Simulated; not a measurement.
# Se on Cr(100): the work function

The potential energy of an electron, averaged over planes parallel to the surface, for a clean slab of Cr(100) and one with Se on its upper face (PBE). Zero is each slab's Fermi level.

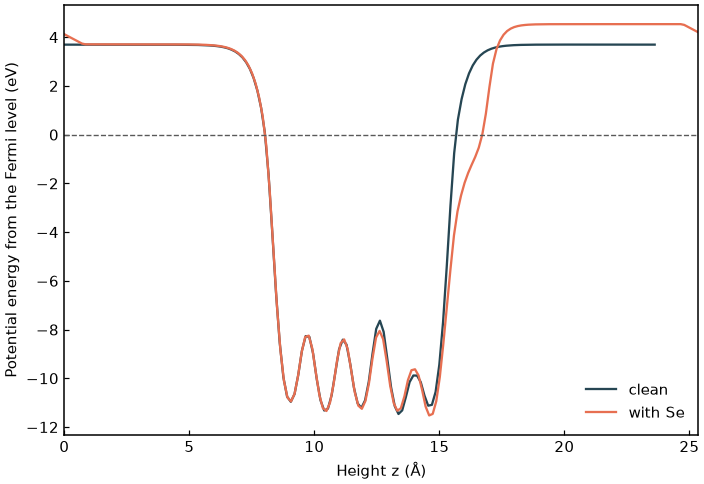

There is one Se atom to 16.6 Å² of surface. Se raises the work function of the covered face from 3.70 to 4.53 eV; the bare lower face of the same slab stays at 3.71 eV. A rise means that the layer carries a dipole with its negative end outwards, of 0.08 e Å for each adsorbate. The slopes at the cell's edges are the counter-step of the dipole correction.

Unless a measurement is named, the values are calculated.

Run times and hardware (PBE, spin-polarised, cutoff 420 eV), all on 4 threads of Arm Neoverse V1, shared host:

| run | formula | atoms | k-mesh | wall time |
| --- | --- | --- | --- | --- |
| relaxation of atoms | Cr | 5 | 10×10×1 | 64 s |
| relaxation of atoms and DOS | Cr10Se | 22 | 5×5×1 | 11 min |
